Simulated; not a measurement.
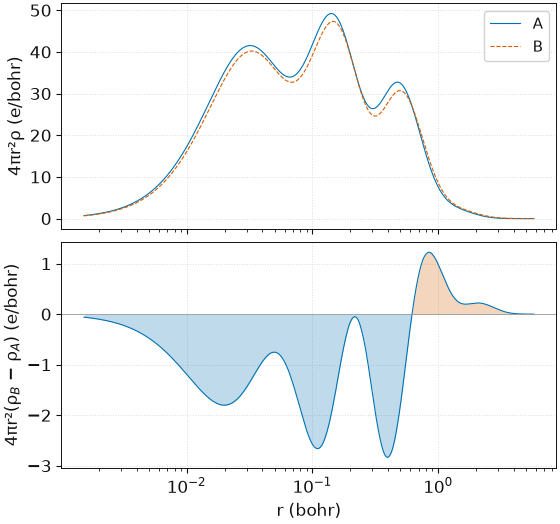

Two nuclei with the same 30 electrons, [Ar] 3d10 4s2, were computed: As³⁺; Se⁴⁺. Theory: non-relativistic Kohn-Sham, exchange-only PBE, spin-polarised, spherical densities, point nucleus (computed with the in-house radial solver).

The plot shows both radial densities and the radial density of run B less that of run A; on the logarithmic r axis, areas aren't charges.

Which run is A and which is B? Where does the charge move?

Answer. A is Se⁴⁺; B is As³⁺. B holds 0.94 electrons more than A where the difference is positive (most at r = 0.84 bohr) and 0.94 electrons fewer where it is negative (most at r = 0.39 bohr), with no net change. The larger nuclear charge draws every shell in.

Time and hardware: two timed runs behind this took 0.15 s of wall time each, on one thread (processor not recorded).
